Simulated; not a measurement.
The calculation's input:

```
crystal:
  periodic: [false, false, false]
  atoms:
    - {symbol: C, position_ang: [0.419236, 0.823030, 0.919934]}
    - {symbol: C, position_ang: [-0.152667, 0.111669, 0.088955]}
    - {symbol: O, position_ang: [-1.727980, -0.750375, -2.159242]}
    - {symbol: Si, position_ang: [-0.875038, -1.382545, -0.975113]}
    - {symbol: H, position_ang: [0.905380, 1.469622, 1.627595]}
basis:
  gaussian: {orbitals: def2-TZVPD}
total_charge: -1
hamiltonian: {xc: {name: PBE0}}
output: {forces: true, orbitals: {seedname: orbitals}}
```

Command:

```sh
dft run input.yaml --threads 1 --pin off --max-ram 2610MiB --events-out events.jsonl --progress --plain --runs-dir runs
```

Geometry: r2SCAN-D4/def2-SVPD.

Method: isolated molecule in a Gaussian basis; Kohn-Sham density functional theory, functional PBE0.

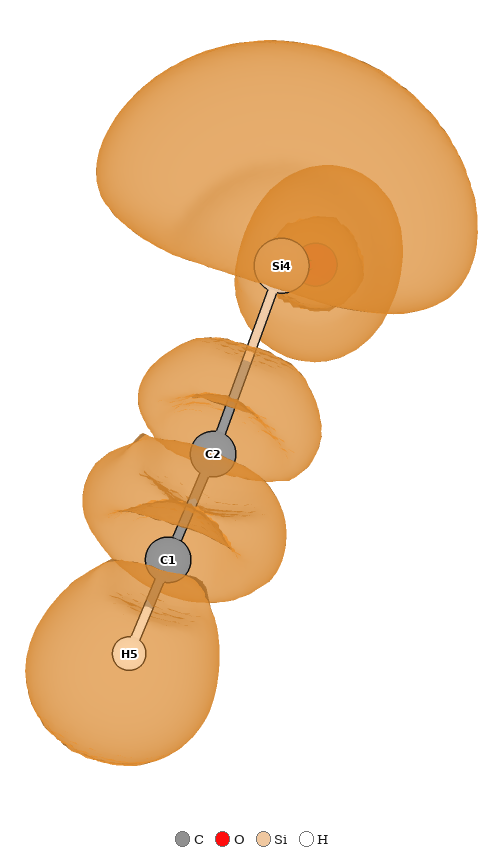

C2HOSi (charge −1). Isosurface of the ELF at 0.75 (orange), seen at an oblique angle. Only the valence region is drawn (cores and ρ < 0.01 e/Å³ removed).

Describe the localisation domains.

Answer. At this value the surface marks out one region between bonded C–C atoms (shared pairs), one region between bonded C–Si atoms (shared pairs), one region around a hydrogen nucleus, one lobe on Si, pointing away from the bonds (lone pairs) and one region wrapped around O (its lone pairs, merged into a ring or cap).

Values along some short contacts:
C–C (1.23 Å): the ELF peaks at about 0.85 between the atoms (a multiple bond). Si–O (1.59 Å): the ELF peaks at about 0.85 between the atoms; a short, strongly polar bond.

The run behind this (5 atoms in its input) took 4.5 s of wall time on one thread of Arm Neoverse V2. The host was shared with other jobs. The program was a development build.
